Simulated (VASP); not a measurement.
# XPS shifts in Cr2Ru3, part 2 of 5

Which atoms of Cr2Ru3 bind their core electrons more tightly, and does the hole change the order?

VASP 6.6.1, plane waves and PAW; the level of theory is named at each step.

So far: The structure; Relaxation.

### Step 2. Relaxation (continued)

Level of this step: PBEsol, spin-polarised from a ferromagnetic start; plane waves and PAW (Cr_pv, Ru_pv) (VASP).

OUTCAR, selected parts (step 2):

```text
ion  position               nearest neighbor table
   1  0.000  0.000  0.690-  12 2.65   9 2.65  11 2.65   2 2.72   2 2.72   3 2.72   4 2.72   3 2.72
                             4 2.72
   2  0.500  0.000  0.690-  11 2.65  10 2.65  12 2.65   1 2.72   1 2.72   3 2.72   4 2.72   4 2.72
                             3 2.72
   3  0.000  0.500  0.690-  10 2.65  11 2.65   9 2.65   4 2.72   4 2.72   1 2.72   2 2.72   2 2.72
                             1 2.72
   4  0.500  0.500  0.690-   9 2.65  12 2.65  10 2.65   3 2.72   3 2.72   1 2.72   2 2.72   1 2.72
                             2 2.72
   5  0.000  0.000  0.310-  20 2.65  17 2.65  19 2.65   6 2.72   6 2.72   7 2.72   8 2.72   7 2.72
                             8 2.72
   6  0.500  0.000  0.310-  19 2.65  18 2.65  20 2.65   5 2.72   5 2.72   7 2.72   8 2.72   8 2.72
                             7 2.72
   7  0.000  0.500  0.310-  18 2.65  19 2.65  17 2.65   8 2.72   8 2.72   5 2.72   6 2.72   6 2.72
                             5 2.72
   8  0.500  0.500  0.310-  17 2.65  20 2.65  18 2.65   7 2.72   7 2.72   5 2.72   6 2.72   5 2.72
                             6 2.72
   9  0.833  0.333  0.595-   4 2.65  16 2.65  13 2.65   1 2.65  15 2.65   3 2.65  10 2.72  10 2.72
                            11 2.72  12 2.72  11 2.72  12 2.72
  10  0.333  0.333  0.595-   3 2.65  15 2.65  14 2.65   2 2.65   4 2.65  16 2.65   9 2.72   9 2.72
                            11 2.72  12 2.72  12 2.72  11 2.72
  11  0.833  0.833  0.595-   2 2.65  14 2.65   3 2.65  15 2.65   1 2.65  13 2.65  12 2.72  12 2.72
                             9 2.72  10 2.72  10 2.72   9 2.72
  12  0.333  0.833  0.595-   1 2.65  13 2.65   4 2.65  16 2.65  14 2.65   2 2.65  11 2.72  11 2.72
                             9 2.72  10 2.72   9 2.72  10 2.72
  13  0.000  0.000  0.500-  12 2.65  20 2.65  17 2.65   9 2.65  19 2.65  11 2.65  14 2.72  14 2.72
                            15 2.72  16 2.72  15 2.72  16 2.72
  14  0.500  0.000  0.500-  11 2.65  19 2.65  18 2.65  10 2.65  12 2.65  20 2.65  13 2.72  13 2.72
                            15 2.72  16 2.72  16 2.72  15 2.72
  15  0.000  0.500  0.500-  10 2.65  18 2.65  11 2.65  19 2.65   9 2.65  17 2.65  16 2.72  16 2.72
                            13 2.72  14 2.72  14 2.72  13 2.72
  16  0.500  0.500  0.500-   9 2.65  17 2.65  12 2.65  20 2.65  18 2.65  10 2.65  15 2.72  15 2.72
                            13 2.72  14 2.72  13 2.72  14 2.72
  17  0.833  0.333  0.405-   8 2.65  16 2.65  13 2.65   5 2.65  15 2.65   7 2.65  18 2.72  18 2.72
                            19 2.72  20 2.72  19 2.72  20 2.72
  18  0.333  0.333  0.405-   7 2.65  15 2.65  14 2.65   6 2.65   8 2.65  16 2.65  17 2.72  17 2.72
                            19 2.72  20 2.72  20 2.72  19 2.72
  19  0.833  0.833  0.405-   6 2.65  14 2.65   7 2.65  15 2.65   5 2.65  13 2.65  20 2.72  20 2.72
                            17 2.72  18 2.72  18 2.72  17 2.72
  20  0.333  0.833  0.405-   5 2.65  13 2.65   8 2.65  16 2.65  14 2.65   6 2.65  19 2.72  19 2.72
                            17 2.72  18 2.72  17 2.72  18 2.72

  LATTYP: Found a hexagonal cell.
 ALAT       =     5.4400000000
 C/A-ratio  =     4.1470588235

 Subroutine GETGRP returns: Found 12 space group operations
 (whereof 12 operations were pure point group operations)

The static configuration has the point symmetry D_3h.

 Found      4 irreducible k-points:

   k-points           NKPTS =      4   k-points in BZ     NKDIM =      4   number of bands    NBANDS=    194

   dimension x,y,z NGX =    24 NGY =   24 NGZ =  100
   dimension x,y,z NGXF=    48 NGYF=   48 NGZF=  200

   ENCUT  =  330.0 eV  24.25 Ry    4.92 a.u.   8.06  8.06 33.42*2*pi/ulx,y,z

   NELECT =     264.0000    total number of electrons

 k-points in reciprocal lattice and weights: Automatic mesh
   0.00000000  0.00000000  0.00000000       0.062
   0.25000000 -0.00000000  0.00000000       0.375
   0.50000000 -0.00000000  0.00000000       0.188
   0.50000000  0.25000000  0.00000000       0.375

 average (electrostatic) potential at core
       1 -73.4087       2 -73.4087       3 -73.4087       4 -73.4087       5 -73.4087
       6 -73.4087       7 -73.4087       8 -73.4087       9 -76.9172      10 -76.9172
      11 -76.9172      12 -76.9172      13 -76.8718      14 -76.8718      15 -76.8718
      16 -76.8718      17 -76.9172      18 -76.9172      19 -76.9172      20 -76.9172

 E-fermi :   2.7546

 spin component 1
 k-point     1 :       0.0000    0.0000    0.0000
  band No.  band energies     occupation
    ...
    122       2.6542      0.92208
    123       2.6542      0.92208
    124       2.6542      0.92208
    125       2.7439      0.56026
    126       2.7439      0.56002
    127       2.7597      0.47087
    128       2.7597      0.47087
    129       2.7598      0.47073
    130       3.3170      0.00000
    131       3.4209      0.00000
    ...

 k-point     2 :       0.2500   -0.0000    0.0000
  band No.  band energies     occupation
    ...
    125       2.4692      0.99997
    126       2.4844      0.99993
    127       2.4996      0.99984
    128       2.6170      0.97411
    129       2.6983      0.78713
    130       2.8665      0.05671
    131       2.8665      0.05670
    132       2.8670      0.05587
    133       2.8670      0.05585
    134       2.8829      0.03478
    ...

 k-point     3 :       0.5000   -0.0000    0.0000
  band No.  band energies     occupation
    ...
    132       2.3820      1.00000
    133       2.4602      0.99998
    134       2.4602      0.99998
    135       2.6195      0.97194
    136       2.6195      0.97194
    137       2.9819      0.00065
    138       2.9819      0.00065
    139       3.3406      0.00000
    140       3.3406      0.00000
    141       3.3878      0.00000
    ...

 k-point     4 :       0.5000    0.2500    0.0000
  band No.  band energies     occupation
    ...
    131       2.4572      0.99999
    132       2.4622      0.99998
    133       2.5148      0.99965
    134       2.6836      0.84241
    135       2.8468      0.09616
    136       2.9133      0.01240
    137       2.9133      0.01240
    138       3.0255      0.00006
    139       3.3870      0.00000
    140       3.5150      0.00000
    ...

 spin component 2
 k-point     1 :       0.0000    0.0000    0.0000
  band No.  band energies     occupation
    ...
    122       2.6542      0.92208
    123       2.6542      0.92207
    124       2.6542      0.92207
    125       2.7439      0.56024
    126       2.7439      0.56000
    127       2.7598      0.47082
    128       2.7598      0.47082
    129       2.7598      0.47069
    130       3.3170      0.00000
    131       3.4209      0.00000
    ...

 k-point     2 :       0.2500   -0.0000    0.0000
  band No.  band energies     occupation
    ...
    125       2.4692      0.99997
    126       2.4844      0.99993
    127       2.4996      0.99984
    128       2.6170      0.97411
    129       2.6983      0.78701
    130       2.8665      0.05669
    131       2.8665      0.05669
    132       2.8670      0.05586
    133       2.8671      0.05584
    134       2.8829      0.03478
    ...

  energy-cutoff  :      330.00
  volume of cell :      578.19
      direct lattice vectors                 reciprocal lattice vectors
     5.440000000  0.000000000  0.000000000     0.183823529 -0.106130564  0.000000000
     2.720000000  4.711178197  0.000000000     0.000000000  0.212261128  0.000000000
     0.000000000  0.000000000 22.560000000     0.000000000  0.000000000  0.044326241

 POSITION                                       TOTAL-FORCE (eV/Angst)
 -----------------------------------------------------------------------------------
      0.00000      0.00000     15.35467        -0.000000      0.000000     -0.029391
      2.72000      0.00000     15.35467        -0.000000     -0.000000     -0.029391
      1.36000      2.35559     15.35467        -0.000000      0.000000     -0.029391
      4.08000      2.35559     15.35467         0.000000     -0.000000     -0.029391
      0.00000      0.00000      7.20533         0.000000      0.000000      0.029391
      2.72000      0.00000      7.20533        -0.000000      0.000000      0.029391
      1.36000      2.35559      7.20533         0.000000      0.000000      0.029391
      4.08000      2.35559      7.20533        -0.000000     -0.000000      0.029391
      5.44000      1.57039     13.43644        -0.000000      0.000000      0.011345
      2.72000      1.57039     13.43644         0.000000     -0.000000      0.011345
      6.80000      3.92598     13.43644         0.000000     -0.000000      0.011345
      4.08000      3.92598     13.43644         0.000000     -0.000000      0.011345
      0.00000      0.00000     11.28000         0.000000      0.000000     -0.000000
      2.72000      0.00000     11.28000         0.000000      0.000000     -0.000000
      1.36000      2.35559     11.28000         0.000000      0.000000     -0.000000
      4.08000      2.35559     11.28000         0.000000      0.000000     -0.000000
      5.44000      1.57039      9.12356        -0.000000     -0.000000     -0.011345
      2.72000      1.57039      9.12356        -0.000000     -0.000000     -0.011345
      6.80000      3.92598      9.12356         0.000000     -0.000000     -0.011345
      4.08000      3.92598      9.12356         0.000000      0.000000     -0.011345
 -----------------------------------------------------------------------------------
    total drift:                                0.000031      0.000018      0.000011

  FREE ENERGIE OF THE ION-ELECTRON SYSTEM (eV)
  ---------------------------------------------------
  free  energy   TOTEN  =      -190.5162372560 eV

  energy  without entropy=     -190.4147343160  energy(sigma->0) =     -190.46548579

 reached required accuracy - stopping structural energy minimisation

 total charge
# of ion       s       p       d       tot
------------------------------------------
    1        0.388   6.244   4.169  10.800
    2        0.388   6.244   4.169  10.800
    3        0.388   6.244   4.169  10.800
    4        0.388   6.244   4.169  10.800
    5        0.388   6.244   4.169  10.800
    6        0.388   6.244   4.169  10.800
    7        0.388   6.244   4.169  10.800
    8        0.388   6.244   4.169  10.800
    9        0.419   6.320   5.990  12.730
   10        0.419   6.320   5.990  12.730
   11        0.419   6.320   5.990  12.730
   12        0.419   6.320   5.990  12.730
   13        0.395   6.293   5.957  12.645
   14        0.395   6.293   5.957  12.645
   15        0.395   6.293   5.957  12.645
   16        0.395   6.293   5.957  12.645
   17        0.419   6.320   5.990  12.730
   18        0.419   6.320   5.990  12.730
   19        0.419   6.320   5.990  12.730
   20        0.419   6.320   5.990  12.730
--------------------------------------------------
tot          8.035 125.685 105.102 238.822

 magnetization (x)
# of ion       s       p       d       tot
------------------------------------------
    1        0.000   0.000   0.000   0.000
    2        0.000   0.000   0.000   0.000
    3        0.000   0.000   0.000   0.000
    4        0.000   0.000   0.000   0.000
    5        0.000   0.000   0.000   0.000
    6        0.000   0.000   0.000   0.000
    7        0.000   0.000   0.000   0.000
    8        0.000   0.000   0.000   0.000
    9       -0.000   0.000  -0.000  -0.000
   10       -0.000   0.000  -0.000  -0.000
   11       -0.000   0.000  -0.000  -0.000
   12       -0.000   0.000  -0.000  -0.000
   13       -0.000  -0.000   0.000  -0.000
   14       -0.000  -0.000   0.000  -0.000
   15       -0.000  -0.000   0.000  -0.000
   16       -0.000  -0.000   0.000  -0.000
   17       -0.000   0.000  -0.000  -0.000
   18       -0.000   0.000  -0.000  -0.000
   19       -0.000   0.000  -0.000  -0.000
   20       -0.000   0.000  -0.000  -0.000
--------------------------------------------------
tot          0.000   0.000   0.000   0.000

[... 2 further parts left out ...]
```

The moments of the start collapse, so the state is non-magnetic; other starts or orders were not tried. The PAW data sets were made with PBE, which is usual practice but a small mismatch for other functionals. The run keeps the 12 symmetry operations of its start, so it cannot find a distortion of lower symmetry.

The steps of the relaxation:

| step | energy less that of the first step (eV) | largest force (eV/Å) |
| --- | --- | --- |
| 1 | 0.0000 | 0.8662 |
| 2 | -0.3003 | 0.6155 |
| 3 | -0.4887 | 0.1437 |
| 4 | -1.5524 | 0.5560 |
| 5 | -1.5710 | 0.5001 |
| 6 | -1.6495 | 0.3304 |
| 7 | -1.7161 | 0.2661 |
| 8 | -1.6556 | 0.5289 |
| 9 | -1.7257 | 0.3252 |
| 10 | -1.7509 | 0.1212 |
| 11 | -1.7536 | 0.0294 |

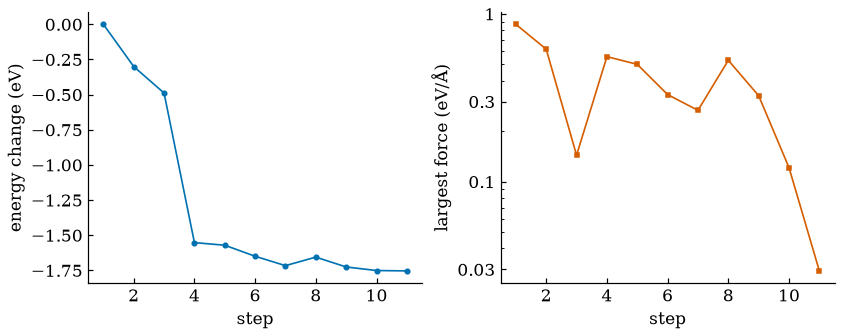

Energy and largest force along the relaxation.

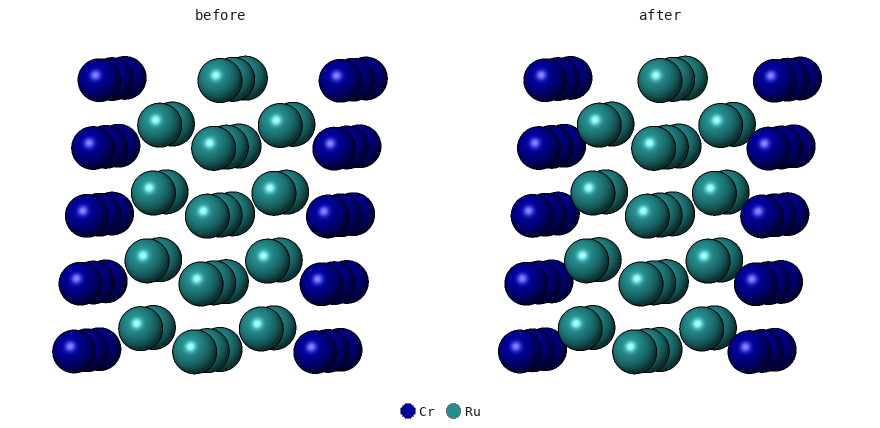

The structure before and after the relaxation, drawn at the same scale.

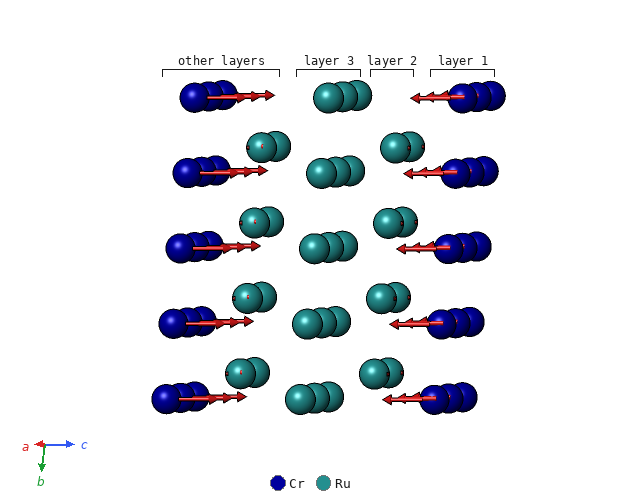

Displacements in the relaxation, exaggerated; the longest in the cell stands for 0.21 Å. 1×2×1 cells are drawn. Some periodic images of atoms are drawn too.

The atoms that moved most (Å):

| atom | dx | dy | dz | length |
| --- | --- | --- | --- | --- |
| Cr1 | 0.000 | 0.000 | -0.205 | 0.205 |
| Cr2 | 0.000 | 0.000 | -0.205 | 0.205 |
| Cr3 | 0.000 | 0.000 | -0.205 | 0.205 |
| Cr4 | 0.000 | 0.000 | -0.205 | 0.205 |
| Cr5 | 0.000 | 0.000 | 0.205 | 0.205 |
| Cr6 | 0.000 | 0.000 | 0.205 | 0.205 |
| Cr7 | 0.000 | 0.000 | 0.205 | 0.205 |
| Cr8 | 0.000 | 0.000 | 0.205 | 0.205 |

Final coordinates:

```
Cr Ru
1.0
     5.44000    0.00000    0.00000
     2.72000    4.71118    0.00000
     0.00000    0.00000   22.56000
Cr Ru
8 12
Cartesian
  0.0000 0.0000 15.3547
  2.7200 0.0000 15.3547
  1.3600 2.3556 15.3547
  4.0800 2.3556 15.3547
  0.0000 0.0000 7.2053
  2.7200 0.0000 7.2053
  1.3600 2.3556 7.2053
  4.0800 2.3556 7.2053
  5.4400 1.5704 13.4364
  2.7200 1.5704 13.4364
  6.8000 3.9260 13.4364
  4.0800 3.9260 13.4364
  0.0000 0.0000 11.2800
  2.7200 0.0000 11.2800
  1.3600 2.3556 11.2800
  4.0800 2.3556 11.2800
  5.4400 1.5704 9.1236
  2.7200 1.5704 9.1236
  6.8000 3.9260 9.1236
  4.0800 3.9260 9.1236
```

Numbers from this step:

```
free energy (TOTEN)     : -190.5162 eV
energy at zero smearing : -190.4655 eV
Fermi energy            : 2.755 eV
```

The spin moment in the PAW sphere vanishes on all atoms.

The forces on the free atoms are under 0.05 eV/Å.

Measured cost of this study's runs, whether or not they are used above (VASP, PBEsol, spin-polarised, Cr2Ru3, 20 atoms, k-mesh 4×4×1, cutoff 330 eV), all on 8 MPI ranks of AMD EPYC 7R43 (Zen 3), shared host:

| run | runs | wall time |
| --- | --- | --- |
| relaxation of atoms | 1 | 19 min |
| SCF | 1 | 81 s |
| SCF, with a core hole | 4 | 66 s to 2.2 min each |

(Continued in part 3 of 5.)

[Lines on the potential files, build, host, timing and source positions are cut from VASP's logs without a mark.]

[Logs are printed without paths, hosts, clocks, repeated set-up lines and the standing remarks that a program may print on its own settings, such as how far it seeks lower states.]

[Hosts, paths, dates, database ids (printed as entryN), source tags and the programs' standing remarks are cut or masked in the printed files.]
